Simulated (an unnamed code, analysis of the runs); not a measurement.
**From contact to tunnelling in a linear Os chain**

How fast does the current decay across a gap in a linear Os chain?

Calculated with the unnamed code; DFT revPBE, plane waves, PAW; relaxation of a chain's period, in the first sound run; inputs show where later runs differ.

## 1. Starting point

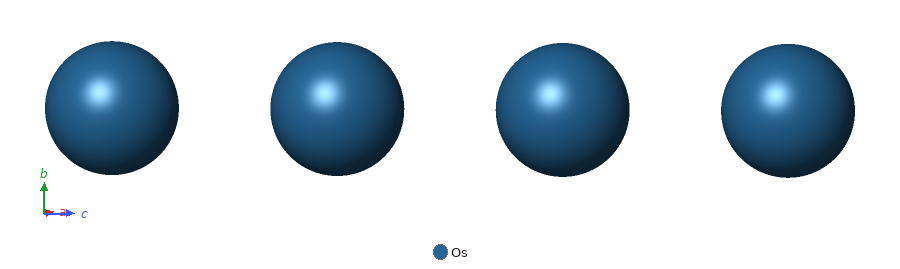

The starting structure, seen from the side, with the c axis across the page (osmium blue). 1×1×3 cells are drawn. Some periodic images of atoms are drawn too.

The cell holds 1 atom: 1 Os. Cell: a = 7.500 Å, b = 7.500 Å, c = 2.678 Å, α = 90.0°, β = 90.0°, γ = 90.0°. Vacuum lies along a and b. The structure's axis is c.

## 2. Relaxing the period

Band widths follow the bond lengths, so the chain is relaxed first. The atoms and the third cell vector are free; the box across stays fixed as vacuum. Moments are seeded so that a magnetic state can form if it lies lower. A Fermi-Dirac smearing is set since the result may be a metal. The pressure printed is a third of the stress's trace over the whole box, vacuum included; only the stress along the axis is relaxed.

input.yaml reads:

```yaml
crystal:
  lattice:
    - [7.5, 0.0, 0.0]
    - [0.0, 7.5, 0.0]
    - [0.0, 0.0, 2.6784]
  atoms:
    - { symbol: Os, position: [0.5, 0.5, 0.0], spin: 1.5 }
magnetization:
  spin_polarized: true
kpoints:
  mp_grid: { grid: [1, 1, 30] }
scf:
  occupations: { method: fermi_dirac, width: 0.05 }
hamiltonian:
  xc: revpbe
relax:
  cell: { fix: [a, b, alpha, beta, gamma] }
  max_steps: 60
```

Run with:

```bash
$ dft run input.yaml --threads 4 --pin off --max-ram 8192MiB --backend cpu --events-out ev --progress --plain --runs-dir out
```

Planned after this: bands of the perfect wire; the open system, stretch of the bond -0.2 Å, k-mesh 1×1×5; transmission, stretch of the bond 0.3 Å, k-mesh 1×1×5; conductance and thermopower from T(E); the open system, stretch of the bond 0.7 Å, k-mesh 1×1×5; transmission, stretch of the bond 1.2 Å, k-mesh 1×1×5; transmission between the leads, stretch of the bond 1.8 Å, k-mesh 1×1×5; the open system, stretch of the bond 2.5 Å, k-mesh 1×1×5; the open system, stretch of the bond 3.3 Å, k-mesh 1×1×4; transmission between the leads, stretch of the bond 4.2 Å, k-mesh 1×1×4; comparing the runs; fit; A repeat with changed settings. Settings of the main run: stretch of the bond -0.2 Å, cutoff 420 eV, 1×1×5 k-mesh, smearing width 0.05 eV, collinear spin, starting moments 0.87 0.87 0.87 0.87 0.87 0.87 0.87 0.87 0.87 0.87 0.87 0.87 μB.

In doubt: warnings of the run leave room for a lower electronic state (unnamed code, analysis of the runs), so energies may not be the lowest and differences between runs may mislead.

**Question.** What will these runs give for the conductance, bond stretched by -0.2 Å; conductance, bond stretched by 4.2 Å; and mean slope of −ln G over the 4 widest gaps?

The conductance falls from 2.13 G₀ to 0.00318 G₀ as the bond goes from -0.2 to 4.2 Å of stretch. The fit over the 4 widest gaps begins near contact or bends, so its slope of 2.03 per Å is a mean and no vacuum decay constant. The other bonds were kept at the relaxed length, so the jump to contact of a real chain is absent.

* conductance, bond stretched by -0.2 Å: 2.13 G₀
* conductance, bond stretched by 0.3 Å: 2.86 G₀
* conductance, bond stretched by 0.7 Å: 1.53 G₀
* conductance, bond stretched by 1.2 Å: 0.890 G₀
* conductance, bond stretched by 1.8 Å: 0.403 G₀
* conductance, bond stretched by 2.5 Å: 0.109 G₀
* conductance, bond stretched by 3.3 Å: 0.0205 G₀
* conductance, bond stretched by 4.2 Å: 0.00318 G₀
* mean slope of −ln G over the 4 widest gaps: 2.03 per Å, one decade in 1.14 Å

Transport is coherent and elastic here: the atoms are frozen, so scattering by vibrations plays no part. In 2 junction runs the lead taken from the cell conducts 2.52 G₀ to 5.83 G₀ against 5.06 G₀ for the perfect chain's own run, a sign of another magnetic state or a shifted level there. Spin-orbit coupling is left out, which matters for the bands of heavy atoms. No search over magnetic orders was made; another may lie lower. In 10 runs the program finds the step of the lead's Hamiltonian too large, so longer leads may change the transmission. One term of the program's error estimate for a conductance, of a junction or of the perfect wire, reaches 250 % in this session. The program warns that another magnetic order came up in at least one run, so relaxation and transmission may not share one magnetic state, and it may not be the lowest. For the perfect chain only parallel moments were started; its antiparallel and spiral orders were not tested. Conductances of a perfect chain off the multiples of half a G0 come from band edges within the thermal window; the square box also splits pairs of bands that an isolated chain keeps degenerate, which moves such edges. The lead's cell of one atom keeps the chain straight and evenly spaced; a zigzag or dimerised form may lie lower.

Measured cost of this study's runs, whether or not they are used above (unnamed code, revPBE, spin-polarised, Os), all on 4 threads of Arm Neoverse V1, shared host:

| run | atoms | k-mesh | cutoff | runs | wall time |
| --- | --- | --- | --- | --- | --- |
| cell relaxation | 1 | 1×1×30 | 420 eV | 1 | 11 s |
| SCF and transmission | 1 | 1×1×36 | 420 eV | 1 | 37 s |
| SCF, transmission and DOS | 12 | 1×1×5 | 420 eV | 6 | 3.3 to 36 min each |
| SCF, transmission and DOS | 12 | 1×1×4 | 420 eV | 2 | 7.6 to 7.9 min each |
| SCF, transmission and DOS (altered settings) | 12 | 1×1×5 | 420 eV | 1 | 3.2 min |
| SCF, transmission and DOS (altered settings) | 12 | 1×1×5 | 200 eV | 1 | 5.7 min |

[Logs are printed without paths, hosts, clocks, repeated set-up lines and the standing remarks that a program may print on its own settings, such as how far it seeks lower states.]

[Hosts, paths, dates, database ids (printed as entryN), source tags and the programs' standing remarks are cut or masked in the printed files.]
